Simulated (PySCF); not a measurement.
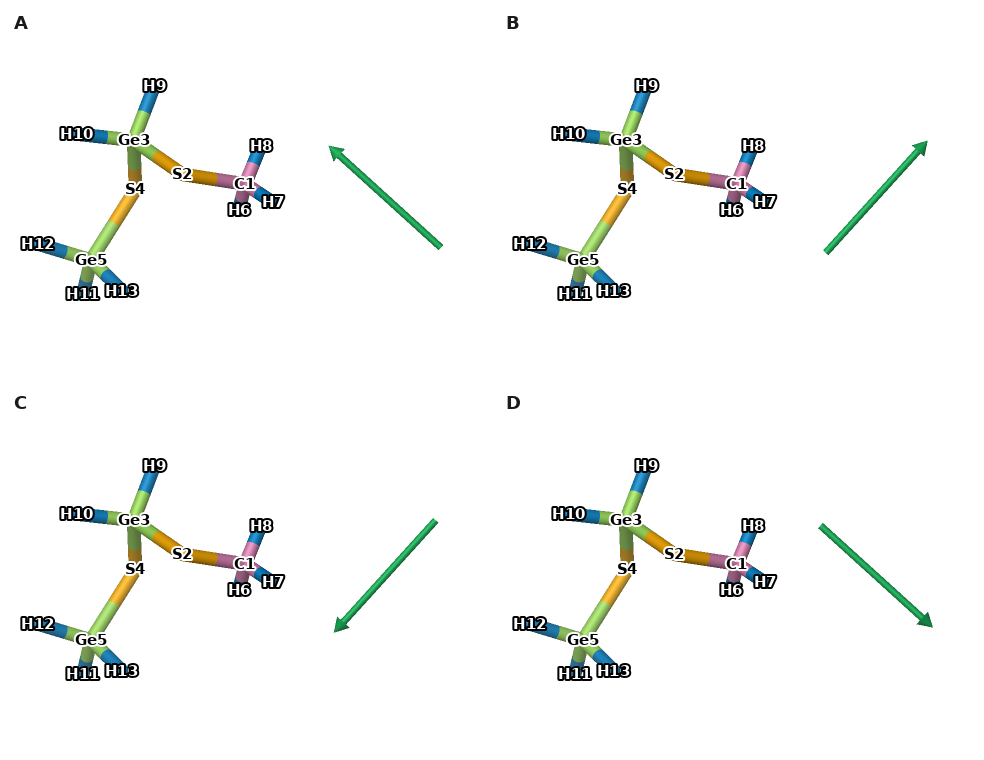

The same molecule four times, each with an arrow. The computed structure is the end point of a GFN2-xTB optimisation. No frequency run is at hand to confirm it as a minimum. Level of theory: PBE0/def2-SVPD, gas phase (PySCF 2.14.0).

Question: Which arrow points along the dipole moment, from the negative to the positive end?

Answer: D. The dipole moment is 0.51 D; it points from the side of H10 to the side of H7 (the outermost atoms at the two ends).

The geometry is semi-empirical. Around Ge such bond lengths and angles can be off by a tenth of an ångström or more and by several degrees, and values that hang on the shape move with them.

Run time: the TDDFT PBE0/def2-SVPD run behind this (13 atoms in its input) needed 72 s of wall time on one thread of Arm Neoverse N1, with a peak memory of 0.87 GiB. The host was shared, so the time is rough.
